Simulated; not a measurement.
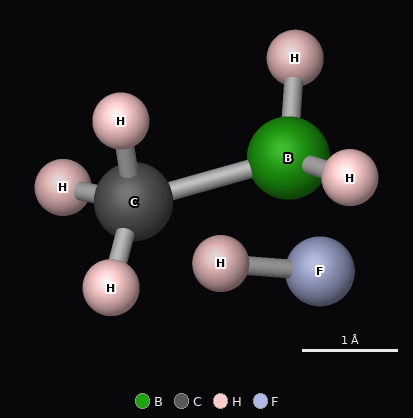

Figure 1. The structure as given in the input (ball-and-stick view, seen at a tilt).

# CH₆BF: molecular dynamics (part 1 of 3)

- system: CH₆BF
- method: RKS PBE0-D4/def2-SVP

It belongs to a series of runs on one base structure; here: dynamics from the highest image of the converged band.

**The input**
```yaml
crystal:
  periodic: [false, false, false]
  atoms:
    - { symbol: B, position_ang: [-0.019796, -0.242133, 0.200954] }
    - { symbol: C, position_ang: [-0.013197, -0.023561, 1.896285] }
    - { symbol: H, position_ang: [-0.940775, -0.142467, 2.477792] }
    - { symbol: H, position_ang: [0.856033, -0.350278, 2.487034] }
    - { symbol: H, position_ang: [0.108372, 1.06281, 1.749508] }
    - { symbol: H, position_ang: [1.074535, -0.033256, -0.260283] }
    - { symbol: H, position_ang: [-1.009381, 0.240328, -0.291168] }
    - { symbol: F, position_ang: [-0.236512, -1.863127, 0.267723] }
    - { symbol: H, position_ang: [-0.17578, -1.265715, 1.232253] }
basis:
  gaussian: { orbitals: def2-SVP }
hamiltonian:
  xc: pbe0
  dispersion: d4
md:
  timestep: 0.5
  n_steps: 200
  ensemble: nve
  temperature: 300.0
  initial_velocities: maxwell_boltzmann
  seed: 3989
```

Hardware: 2 threads of Arm Neoverse V1, 24 GiB of memory available, shared host.

Run as:
```bash
dft run input.yaml --threads 2 --pin off --max-ram 3072MiB --backend cpu --events-out ev --progress --plain --runs-dir out
```

**The program's output**
```
Engine: dft, aarch64-unknown-linux-gnu
Functional definition: PBE0
  parameter a = 0.25
  parameter kappa = 0.804
  parameter beta = 0.06672455060314922
  exchange = (1 - a)*pbe_x(kappa = kappa, mu = beta*pi^2/3) + a*exact_x
  correlation = pbe_c(beta = beta)
798 factors; integrals over basis functions are off by at most 3.8e-4 eV
mean field evaluation 1: about -4515.0660 eV, gradient 3.7e1 eV
mean field evaluation 2: about -4515.1152 eV, gradient 3.6e1 eV
mean field evaluation 4: about -4518.3745 eV, gradient 1.3e0 eV
mean field evaluation 8: about -4518.3772 eV, gradient 1.2e-2 eV
mean field -4518.37716924 eV, -166.0472983035 hartree, gradient 7.1e-6 eV, S^2 0.000000; 0 other end points of the search recorded, 0 dependent functions left out
the calculation of the forces begins
reference -4518.37719176 eV, -166.0472991312 hartree; 13, 13 occupied and 59, 59 virtual orbitals, 798 factors
md step     0: t =     0.00 fs  T =   300.0 K  F+E_penalty+E_count = -4518.45679523 eV  E_kin = 0.271446 eV  conserved = -4518.18534923 eV  (23 SCF iters)
these checks for a lower state are left out or cut short: starts, cluster_reference, orbital_swaps, neighbouring_geometries, increment
798 factors; integrals over basis functions are off by at most 3.9e-4 eV
mean field evaluation 16: about -4518.3686 eV, gradient 2.6e-3 eV
mean field -4518.36877099 eV, -166.0469896735 hartree, gradient 3.0e-5 eV, S^2 0.000000; 0 other end points of the search recorded, 0 dependent functions left out
the calculation of the forces begins
reference -4518.36879352 eV, -166.0469905015 hartree; 13, 13 occupied and 59, 59 virtual orbitals, 798 factors
md step     1: t =     0.50 fs  T =   290.8 K  F+E_penalty+E_count = -4518.44841499 eV  E_kin = 0.263161 eV  conserved = -4518.18525380 eV  (24 SCF iters)
[... from here on the SCF iterations and repeated set-up lines of each step are left out, up to the last step ...]
md step     2: t =     1.00 fs  T =   265.6 K  F+E_penalty+E_count = -4518.42517721 eV  E_kin = 0.240284 eV  conserved = -4518.18489327 eV  (24 SCF iters)
md step     3: t =     1.50 fs  T =   230.4 K  F+E_penalty+E_count = -4518.39288166 eV  E_kin = 0.208510 eV  conserved = -4518.18437184 eV  (24 SCF iters)
md step     4: t =     2.00 fs  T =   194.4 K  F+E_penalty+E_count = -4518.35975354 eV  E_kin = 0.175881 eV  conserved = -4518.18387248 eV  (23 SCF iters)
md step     5: t =     2.50 fs  T =   165.8 K  F+E_penalty+E_count = -4518.33360741 eV  E_kin = 0.150026 eV  conserved = -4518.18358179 eV  (25 SCF iters)
md step     6: t =     3.00 fs  T =   149.7 K  F+E_penalty+E_count = -4518.31900154 eV  E_kin = 0.135407 eV  conserved = -4518.18359415 eV  (25 SCF iters)
md step     7: t =     3.50 fs  T =   145.8 K  F+E_penalty+E_count = -4518.31579316 eV  E_kin = 0.131928 eV  conserved = -4518.18386551 eV  (24 SCF iters)
md step     8: t =     4.00 fs  T =   149.8 K  F+E_penalty+E_count = -4518.31977747 eV  E_kin = 0.135526 eV  conserved = -4518.18425118 eV  (25 SCF iters)
md step     9: t =     4.50 fs  T =   155.0 K  F+E_penalty+E_count = -4518.32487171 eV  E_kin = 0.140280 eV  conserved = -4518.18459162 eV  (24 SCF iters)
md step    10: t =     5.00 fs  T =   155.6 K  F+E_penalty+E_count = -4518.32558465 eV  E_kin = 0.140804 eV  conserved = -4518.18478088 eV  (24 SCF iters)
md step    11: t =     5.50 fs  T =   148.0 K  F+E_penalty+E_count = -4518.31872384 eV  E_kin = 0.133937 eV  conserved = -4518.18478636 eV  (23 SCF iters)
md step    12: t =     6.00 fs  T =   131.9 K  F+E_penalty+E_count = -4518.30398692 eV  E_kin = 0.119354 eV  conserved = -4518.18463281 eV  (24 SCF iters)
md step    13: t =     6.50 fs  T =   109.7 K  F+E_penalty+E_count = -4518.28363118 eV  E_kin = 0.099254 eV  conserved = -4518.18437767 eV  (24 SCF iters)
md step    14: t =     7.00 fs  T =    85.7 K  F+E_penalty+E_count = -4518.26159036 eV  E_kin = 0.077500 eV  conserved = -4518.18409066 eV  (24 SCF iters)
md step    15: t =     7.50 fs  T =    64.7 K  F+E_penalty+E_count = -4518.24236372 eV  E_kin = 0.058524 eV  conserved = -4518.18383979 eV  (24 SCF iters)
md step    16: t =     8.00 fs  T =    51.1 K  F+E_penalty+E_count = -4518.22991664 eV  E_kin = 0.046236 eV  conserved = -4518.18368030 eV  (25 SCF iters)
md step    17: t =     8.50 fs  T =    47.7 K  F+E_penalty+E_count = -4518.22678320 eV  E_kin = 0.043137 eV  conserved = -4518.18364608 eV  (22 SCF iters)
md step    18: t =     9.00 fs  T =    55.0 K  F+E_penalty+E_count = -4518.23351879 eV  E_kin = 0.049775 eV  conserved = -4518.18374376 eV  (24 SCF iters)
md step    19: t =     9.50 fs  T =    71.4 K  F+E_penalty+E_count = -4518.24859657 eV  E_kin = 0.064645 eV  conserved = -4518.18395112 eV  (24 SCF iters)
md step    20: t =    10.00 fs  T =    93.5 K  F+E_penalty+E_count = -4518.26877584 eV  E_kin = 0.084558 eV  conserved = -4518.18421830 eV  (24 SCF iters)
md step    21: t =    10.50 fs  T =   116.5 K  F+E_penalty+E_count = -4518.28991221 eV  E_kin = 0.105438 eV  conserved = -4518.18447377 eV  (24 SCF iters)
md step    22: t =    11.00 fs  T =   136.4 K  F+E_penalty+E_count = -4518.30809419 eV  E_kin = 0.123454 eV  conserved = -4518.18464008 eV  (24 SCF iters)
md step    23: t =    11.50 fs  T =   150.5 K  F+E_penalty+E_count = -4518.32083992 eV  E_kin = 0.136178 eV  conserved = -4518.18466219 eV  (25 SCF iters)
md step    24: t =    12.00 fs  T =   158.4 K  F+E_penalty+E_count = -4518.32790951 eV  E_kin = 0.143369 eV  conserved = -4518.18454079 eV  (25 SCF iters)
md step    25: t =    12.50 fs  T =   162.4 K  F+E_penalty+E_count = -4518.33125211 eV  E_kin = 0.146907 eV  conserved = -4518.18434513 eV  (25 SCF iters)
md step    26: t =    13.00 fs  T =   165.5 K  F+E_penalty+E_count = -4518.33392858 eV  E_kin = 0.149745 eV  conserved = -4518.18418321 eV  (24 SCF iters)
md step    27: t =    13.50 fs  T =   170.6 K  F+E_penalty+E_count = -4518.33847767 eV  E_kin = 0.154340 eV  conserved = -4518.18413755 eV  (24 SCF iters)
md step    28: t =    14.00 fs  T =   178.4 K  F+E_penalty+E_count = -4518.34567257 eV  E_kin = 0.161459 eV  conserved = -4518.18421401 eV  (24 SCF iters)
md step    29: t =    14.50 fs  T =   187.9 K  F+E_penalty+E_count = -4518.35440878 eV  E_kin = 0.170061 eV  conserved = -4518.18434789 eV  (25 SCF iters)
md step    30: t =    15.00 fs  T =   196.9 K  F+E_penalty+E_count = -4518.36264689 eV  E_kin = 0.178190 eV  conserved = -4518.18445723 eV  (25 SCF iters)
md step    31: t =    15.50 fs  T =   203.5 K  F+E_penalty+E_count = -4518.36864701 eV  E_kin = 0.184154 eV  conserved = -4518.18449349 eV  (24 SCF iters)
md step    32: t =    16.00 fs  T =   207.0 K  F+E_penalty+E_count = -4518.37174769 eV  E_kin = 0.187294 eV  conserved = -4518.18445319 eV  (24 SCF iters)
md step    33: t =    16.50 fs  T =   207.9 K  F+E_penalty+E_count = -4518.37247265 eV  E_kin = 0.188112 eV  conserved = -4518.18436074 eV  (24 SCF iters, 3 dispersion substeps)
md step    34: t =    17.00 fs  T =   207.7 K  F+E_penalty+E_count = -4518.37218689 eV  E_kin = 0.187939 eV  conserved = -4518.18424819 eV  (23 SCF iters, 3 dispersion substeps)
md step    35: t =    17.50 fs  T =   208.3 K  F+E_penalty+E_count = -4518.37259615 eV  E_kin = 0.188449 eV  conserved = -4518.18414669 eV  (25 SCF iters, 3 dispersion substeps)
md step    36: t =    18.00 fs  T =   211.3 K  F+E_penalty+E_count = -4518.37524006 eV  E_kin = 0.191155 eV  conserved = -4518.18408488 eV  (24 SCF iters, 3 dispersion substeps)
md step    37: t =    18.50 fs  T =   217.7 K  F+E_penalty+E_count = -4518.38102934 eV  E_kin = 0.196944 eV  conserved = -4518.18408487 eV  (23 SCF iters, 3 dispersion substeps)
md step    38: t =    19.00 fs  T =   227.4 K  F+E_penalty+E_count = -4518.38990109 eV  E_kin = 0.205747 eV  conserved = -4518.18415449 eV  (23 SCF iters, 3 dispersion substeps)
md step    39: t =    19.50 fs  T =   239.2 K  F+E_penalty+E_count = -4518.40071386 eV  E_kin = 0.216434 eV  conserved = -4518.18428011 eV  (24 SCF iters, 3 dispersion substeps)
md step    40: t =    20.00 fs  T =   250.9 K  F+E_penalty+E_count = -4518.41148186 eV  E_kin = 0.227055 eV  conserved = -4518.18442675 eV  (23 SCF iters, 3 dispersion substeps)
md step    41: t =    20.50 fs  T =   260.2 K  F+E_penalty+E_count = -4518.41994254 eV  E_kin = 0.235397 eV  conserved = -4518.18454544 eV  (23 SCF iters, 3 dispersion substeps)
md step    42: t =    21.00 fs  T =   265.0 K  F+E_penalty+E_count = -4518.42433730 eV  E_kin = 0.239751 eV  conserved = -4518.18458586 eV  (23 SCF iters, 3 dispersion substeps)
md step    43: t =    21.50 fs  T =   264.9 K  F+E_penalty+E_count = -4518.42420587 eV  E_kin = 0.239695 eV  conserved = -4518.18451113 eV  (22 SCF iters, 3 dispersion substeps)
md step    44: t =    22.00 fs  T =   261.5 K  F+E_penalty+E_count = -4518.42094713 eV  E_kin = 0.236631 eV  conserved = -4518.18431592 eV  (22 SCF iters, 3 dispersion substeps)
md step    45: t =    22.50 fs  T =   258.4 K  F+E_penalty+E_count = -4518.41785492 eV  E_kin = 0.233810 eV  conserved = -4518.18404476 eV  (23 SCF iters, 3 dispersion substeps)
md step    46: t =    23.00 fs  T =   260.4 K  F+E_penalty+E_count = -4518.41936767 eV  E_kin = 0.235573 eV  conserved = -4518.18379442 eV  (23 SCF iters, 3 dispersion substeps)
md step    47: t =    23.50 fs  T =   271.7 K  F+E_penalty+E_count = -4518.42952990 eV  E_kin = 0.245847 eV  conserved = -4518.18368324 eV  (24 SCF iters, 3 dispersion substeps)
md step    48: t =    24.00 fs  T =   294.4 K  F+E_penalty+E_count = -4518.45017111 eV  E_kin = 0.266383 eV  conserved = -4518.18378804 eV  (24 SCF iters, 3 dispersion substeps)
md step    49: t =    24.50 fs  T =   326.8 K  F+E_penalty+E_count = -4518.47975038 eV  E_kin = 0.295661 eV  conserved = -4518.18408888 eV  (22 SCF iters, 3 dispersion substeps)
md step    50: t =    25.00 fs  T =   363.8 K  F+E_penalty+E_count = -4518.51366476 eV  E_kin = 0.329193 eV  conserved = -4518.18447135 eV  (24 SCF iters, 3 dispersion substeps)
md step    51: t =    25.50 fs  T =   399.2 K  F+E_penalty+E_count = -4518.54598422 eV  E_kin = 0.361196 eV  conserved = -4518.18478830 eV  (23 SCF iters, 3 dispersion substeps)
md step    52: t =    26.00 fs  T =   427.5 K  F+E_penalty+E_count = -4518.57171307 eV  E_kin = 0.386782 eV  conserved = -4518.18493141 eV  (23 SCF iters, 3 dispersion substeps)
md step    53: t =    26.50 fs  T =   446.1 K  F+E_penalty+E_count = -4518.58850377 eV  E_kin = 0.403636 eV  conserved = -4518.18486754 eV  (23 SCF iters, 3 dispersion substeps)
md step    54: t =    27.00 fs  T =   456.0 K  F+E_penalty+E_count = -4518.59723828 eV  E_kin = 0.412604 eV  conserved = -4518.18463445 eV  (24 SCF iters, 3 dispersion substeps)
md step    55: t =    27.50 fs  T =   461.1 K  F+E_penalty+E_count = -4518.60149374 eV  E_kin = 0.417177 eV  conserved = -4518.18431671 eV  (24 SCF iters, 3 dispersion substeps)
md step    56: t =    28.00 fs  T =   466.6 K  F+E_penalty+E_count = -4518.60624702 eV  E_kin = 0.422232 eV  conserved = -4518.18401550 eV  (24 SCF iters, 3 dispersion substeps)
md step    57: t =    28.50 fs  T =   478.0 K  F+E_penalty+E_count = -4518.61628689 eV  E_kin = 0.432468 eV  conserved = -4518.18381929 eV  (23 SCF iters, 3 dispersion substeps)
md step    58: t =    29.00 fs  T =   498.5 K  F+E_penalty+E_count = -4518.63480312 eV  E_kin = 0.451023 eV  conserved = -4518.18378041 eV  (23 SCF iters, 3 dispersion substeps)
md step    59: t =    29.50 fs  T =   529.0 K  F+E_penalty+E_count = -4518.66252336 eV  E_kin = 0.478617 eV  conserved = -4518.18390594 eV  (23 SCF iters, 3 dispersion substeps)
md step    60: t =    30.00 fs  T =   567.4 K  F+E_penalty+E_count = -4518.69755556 eV  E_kin = 0.513392 eV  conserved = -4518.18416355 eV  (23 SCF iters, 3 dispersion substeps)
md step    61: t =    30.50 fs  T =   609.4 K  F+E_penalty+E_count = -4518.73586065 eV  E_kin = 0.551364 eV  conserved = -4518.18449653 eV  (23 SCF iters, 3 dispersion substeps)
md step    62: t =    31.00 fs  T =   649.1 K  F+E_penalty+E_count = -4518.77214349 eV  E_kin = 0.587308 eV  conserved = -4518.18483566 eV  (24 SCF iters, 3 dispersion substeps)
md step    63: t =    31.50 fs  T =   680.6 K  F+E_penalty+E_count = -4518.80096887 eV  E_kin = 0.615863 eV  conserved = -4518.18510606 eV  (24 SCF iters, 3 dispersion substeps)
md step    64: t =    32.00 fs  T =   699.3 K  F+E_penalty+E_count = -4518.81798385 eV  E_kin = 0.632753 eV  conserved = -4518.18523125 eV  (24 SCF iters, 3 dispersion substeps)
md step    65: t =    32.50 fs  T =   702.9 K  F+E_penalty+E_count = -4518.82113952 eV  E_kin = 0.635991 eV  conserved = -4518.18514846 eV  (23 SCF iters, 3 dispersion substeps)
md step    66: t =    33.00 fs  T =   692.7 K  F+E_penalty+E_count = -4518.81164723 eV  E_kin = 0.626805 eV  conserved = -4518.18484227 eV  (23 SCF iters, 3 dispersion substeps)
md step    67: t =    33.50 fs  T =   673.9 K  F+E_penalty+E_count = -4518.79416527 eV  E_kin = 0.609784 eV  conserved = -4518.18438104 eV  (23 SCF iters, 3 dispersion substeps)
md step    68: t =    34.00 fs  T =   654.0 K  F+E_penalty+E_count = -4518.77569290 eV  E_kin = 0.591770 eV  conserved = -4518.18392316 eV  (23 SCF iters, 3 dispersion substeps)
md step    69: t =    34.50 fs  T =   640.4 K  F+E_penalty+E_count = -4518.76314546 eV  E_kin = 0.579488 eV  conserved = -4518.18365789 eV  (22 SCF iters, 3 dispersion substeps)
md step    70: t =    35.00 fs  T =   637.5 K  F+E_penalty+E_count = -4518.76051973 eV  E_kin = 0.576818 eV  conserved = -4518.18370157 eV  (21 SCF iters, 3 dispersion substeps)
md step    71: t =    35.50 fs  T =   644.5 K  F+E_penalty+E_count = -4518.76717608 eV  E_kin = 0.583153 eV  conserved = -4518.18402302 eV  (22 SCF iters, 3 dispersion substeps)
md step    72: t =    36.00 fs  T =   656.3 K  F+E_penalty+E_count = -4518.77830530 eV  E_kin = 0.593842 eV  conserved = -4518.18446345 eV  (22 SCF iters, 3 dispersion substeps)
md step    73: t =    36.50 fs  T =   665.8 K  F+E_penalty+E_count = -4518.78729522 eV  E_kin = 0.602463 eV  conserved = -4518.18483176 eV  (22 SCF iters, 3 dispersion substeps)
md step    74: t =    37.00 fs  T =   667.1 K  F+E_penalty+E_count = -4518.78861586 eV  E_kin = 0.603619 eV  conserved = -4518.18499691 eV  (23 SCF iters, 3 dispersion substeps)
md step    75: t =    37.50 fs  T =   657.5 K  F+E_penalty+E_count = -4518.77983442 eV  E_kin = 0.594909 eV  conserved = -4518.18492543 eV  (23 SCF iters, 3 dispersion substeps)
md step    76: t =    38.00 fs  T =   638.2 K  F+E_penalty+E_count = -4518.76215812 eV  E_kin = 0.577492 eV  conserved = -4518.18466630 eV  (22 SCF iters, 3 dispersion substeps)
md step    77: t =    38.50 fs  T =   613.8 K  F+E_penalty+E_count = -4518.73968834 eV  E_kin = 0.555373 eV  conserved = -4518.18431502 eV  (23 SCF iters, 3 dispersion substeps)
md step    78: t =    39.00 fs  T =   590.1 K  F+E_penalty+E_count = -4518.71792238 eV  E_kin = 0.533943 eV  conserved = -4518.18397911 eV  (23 SCF iters, 3 dispersion substeps)
md step    79: t =    39.50 fs  T =   572.8 K  F+E_penalty+E_count = -4518.70205406 eV  E_kin = 0.518304 eV  conserved = -4518.18375001 eV  (23 SCF iters, 3 dispersion substeps)
md step    80: t =    40.00 fs  T =   565.7 K  F+E_penalty+E_count = -4518.69553925 eV  E_kin = 0.511859 eV  conserved = -4518.18367996 eV  (23 SCF iters, 3 dispersion substeps)
md step    81: t =    40.50 fs  T =   569.8 K  F+E_penalty+E_count = -4518.69929547 eV  E_kin = 0.515527 eV  conserved = -4518.18376849 eV  (23 SCF iters, 3 dispersion substeps)
md step    82: t =    41.00 fs  T =   583.3 K  F+E_penalty+E_count = -4518.71173579 eV  E_kin = 0.527768 eV  conserved = -4518.18396739 eV  (23 SCF iters, 3 dispersion substeps)
md step    83: t =    41.50 fs  T =   602.7 K  F+E_penalty+E_count = -4518.72953990 eV  E_kin = 0.545331 eV  conserved = -4518.18420909 eV  (23 SCF iters, 3 dispersion substeps)
md step    84: t =    42.00 fs  T =   623.6 K  F+E_penalty+E_count = -4518.74872463 eV  E_kin = 0.564282 eV  conserved = -4518.18444245 eV  (22 SCF iters, 3 dispersion substeps)
md step    85: t =    42.50 fs  T =   641.9 K  F+E_penalty+E_count = -4518.76547396 eV  E_kin = 0.580826 eV  conserved = -4518.18464760 eV  (23 SCF iters, 3 dispersion substeps)
md step    86: t =    43.00 fs  T =   654.0 K  F+E_penalty+E_count = -4518.77652380 eV  E_kin = 0.591714 eV  conserved = -4518.18481024 eV  (22 SCF iters, 3 dispersion substeps)
md step    87: t =    43.50 fs  T =   657.1 K  F+E_penalty+E_count = -4518.77945137 eV  E_kin = 0.594564 eV  conserved = -4518.18488785 eV  (23 SCF iters, 3 dispersion substeps)
md step    88: t =    44.00 fs  T =   650.4 K  F+E_penalty+E_count = -4518.77331860 eV  E_kin = 0.588498 eV  conserved = -4518.18482102 eV  (22 SCF iters, 3 dispersion substeps)
md step    89: t =    44.50 fs  T =   635.4 K  F+E_penalty+E_count = -4518.75948730 eV  E_kin = 0.574893 eV  conserved = -4518.18459384 eV  (22 SCF iters, 3 dispersion substeps)
md step    90: t =    45.00 fs  T =   616.1 K  F+E_penalty+E_count = -4518.74175354 eV  E_kin = 0.557473 eV  conserved = -4518.18428024 eV  (23 SCF iters, 3 dispersion substeps)
md step    91: t =    45.50 fs  T =   598.1 K  F+E_penalty+E_count = -4518.72516545 eV  E_kin = 0.541147 eV  conserved = -4518.18401803 eV  (23 SCF iters, 3 dispersion substeps)
md step    92: t =    46.00 fs  T =   585.8 K  F+E_penalty+E_count = -4518.71392857 eV  E_kin = 0.530006 eV  conserved = -4518.18392302 eV  (22 SCF iters, 3 dispersion substeps)
md step    93: t =    46.50 fs  T =   580.9 K  F+E_penalty+E_count = -4518.70963429 eV  E_kin = 0.525613 eV  conserved = -4518.18402093 eV  (23 SCF iters, 3 dispersion substeps)
md step    94: t =    47.00 fs  T =   582.0 K  F+E_penalty+E_count = -4518.71082683 eV  E_kin = 0.526580 eV  conserved = -4518.18424642 eV  (23 SCF iters, 3 dispersion substeps)
md step    95: t =    47.50 fs  T =   585.2 K  F+E_penalty+E_count = -4518.71395584 eV  E_kin = 0.529460 eV  conserved = -4518.18449553 eV  (23 SCF iters, 3 dispersion substeps)
md step    96: t =    48.00 fs  T =   586.1 K  F+E_penalty+E_count = -4518.71497401 eV  E_kin = 0.530296 eV  conserved = -4518.18467839 eV  (23 SCF iters, 3 dispersion substeps)
md step    97: t =    48.50 fs  T =   581.4 K  F+E_penalty+E_count = -4518.71078722 eV  E_kin = 0.526046 eV  conserved = -4518.18474107 eV  (23 SCF iters, 3 dispersion substeps)
md step    98: t =    49.00 fs  T =   569.7 K  F+E_penalty+E_count = -4518.70017563 eV  E_kin = 0.515510 eV  conserved = -4518.18466611 eV  (23 SCF iters, 3 dispersion substeps)
md step    99: t =    49.50 fs  T =   552.2 K  F+E_penalty+E_count = -4518.68412172 eV  E_kin = 0.499649 eV  conserved = -4518.18447318 eV  (23 SCF iters, 3 dispersion substeps)
md step   100: t =    50.00 fs  T =   531.9 K  F+E_penalty+E_count = -4518.66550906 eV  E_kin = 0.481285 eV  conserved = -4518.18422424 eV  (23 SCF iters, 3 dispersion substeps)
md step   101: t =    50.50 fs  T =   512.9 K  F+E_penalty+E_count = -4518.64813473 eV  E_kin = 0.464120 eV  conserved = -4518.18401457 eV  (23 SCF iters, 3 dispersion substeps)
md step   102: t =    51.00 fs  T =   498.8 K  F+E_penalty+E_count = -4518.63523069 eV  E_kin = 0.451302 eV  conserved = -4518.18392907 eV  (23 SCF iters, 3 dispersion substeps)
md step   103: t =    51.50 fs  T =   490.9 K  F+E_penalty+E_count = -4518.62816717 eV  E_kin = 0.444180 eV  conserved = -4518.18398767 eV  (24 SCF iters, 3 dispersion substeps)
md step   104: t =    52.00 fs  T =   488.5 K  F+E_penalty+E_count = -4518.62613661 eV  E_kin = 0.442004 eV  conserved = -4518.18413296 eV  (24 SCF iters, 3 dispersion substeps)
```

Cost: the PBE0-D4/def2-SVP dynamics run behind this (9 atoms in its input) needed 3.5 min (wall time) on 2 threads of Arm Neoverse V1. The machine was shared with other jobs. The program was a development build.
